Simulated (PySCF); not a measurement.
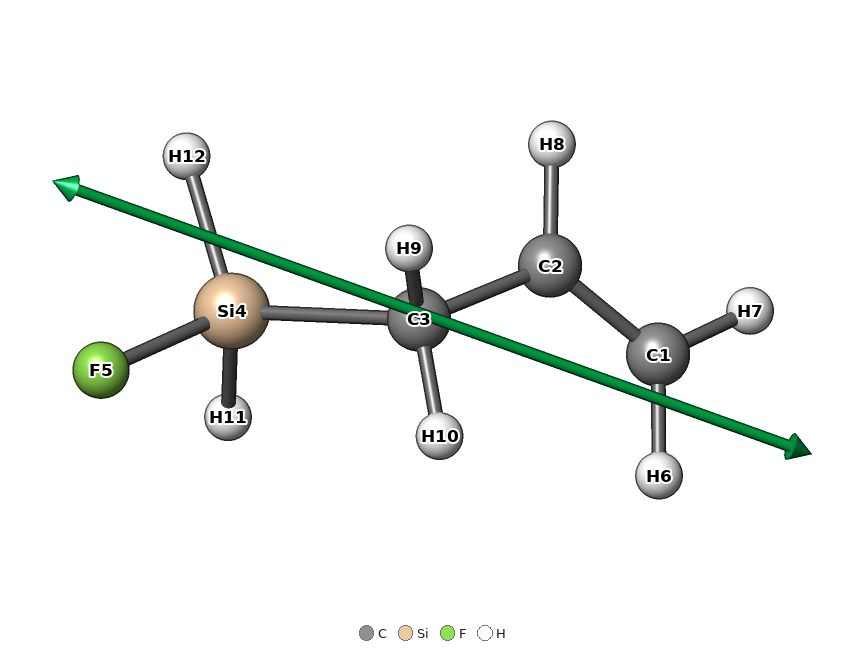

The double arrow shows the direction of the transition dipole to excited singlet state 3 (its length means nothing). The computed structure is the end point of a GFN2-xTB optimisation. No frequency run is at hand to confirm it as a minimum. Properties computed with TDDFT CAM-B3LYP/def2-SVPD, vertical, gas phase, core orbitals frozen in the response (PySCF 2.14.0).

**Where does the transition lie, and how strong is it?**

7.46 eV (166 nm), oscillator strength 0.21, mainly HOMO → LUMO+2 (weight 0.54); transition dipole 2.75 D.

The geometry is semi-empirical. Around Si such bond lengths and angles can be off by a tenth of an ångström or more and by several degrees, and values that hang on the shape move with them.

Timing: a run of the TDDFT CAM-B3LYP/def2-SVPD calculation behind this (12 atoms in its input) took 36 s (wall time) on one thread of Arm Neoverse N1, with a peak memory of 0.72 GiB. The host was shared with other jobs, which can slow a run.
